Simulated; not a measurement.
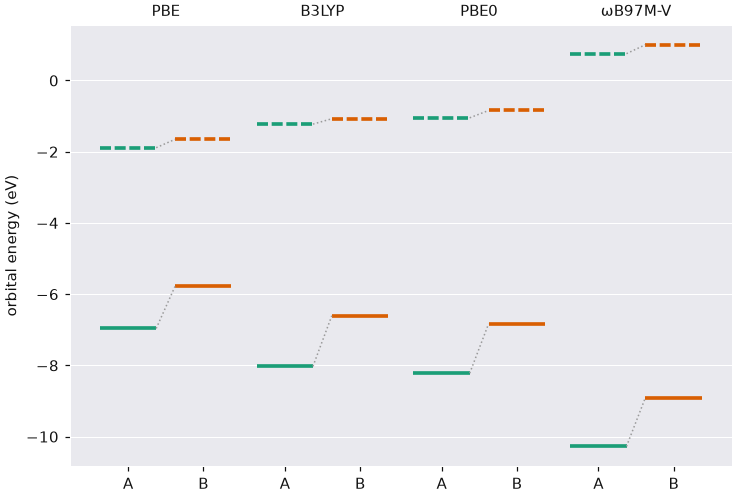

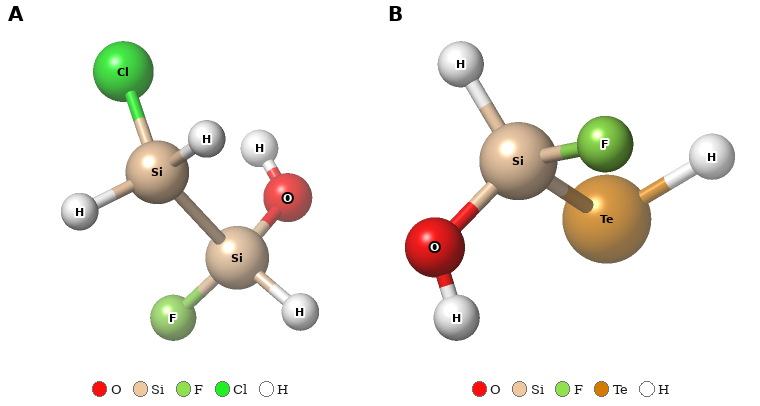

One change: A, Si₂H₄OClF (SMILES O[Si@H](F)[SiH2]Cl), becomes B, SiH₃TeOF (SMILES O[Si@@H](F)[TeH]). SiH₂Cl (bound through Si) on Si is replaced by TeH. HOMO (solid) and LUMO (dashed) computed in def2-TZVPP at PBE0-D4/def2-TZVP geometries, both minima by their frequencies, gas phase. Empty levels above zero depend strongly on the basis.

> What does the change do to HOMO and LUMO?

PBE: the HOMO rises by 1.18 eV, the LUMO rises by 0.24 eV, and the separation goes from 5.08 to 4.13 eV. B3LYP: the HOMO rises by 1.42 eV, the LUMO rises by 0.15 eV, and the separation goes from 6.80 to 5.53 eV. PBE0: the HOMO rises by 1.38 eV, the LUMO rises by 0.21 eV, and the separation goes from 7.17 to 5.99 eV. ωB97M-V: the HOMO rises by 1.36 eV, the LUMO rises by 0.25 eV, and the separation goes from 11.03 to 9.91 eV.

> Do the functionals agree on the effect?

They agree on the direction for both levels; the HOMO shift lies between 1.18 and 1.42 eV and the LUMO shift between 0.15 and 0.25 eV, while the separations themselves differ by up to 6.0 eV between functionals.

Known limits of this run: core potentials past krypton; spin-orbit coupling is left out, and with Te it can shift these values; one conformer of each flexible molecule.
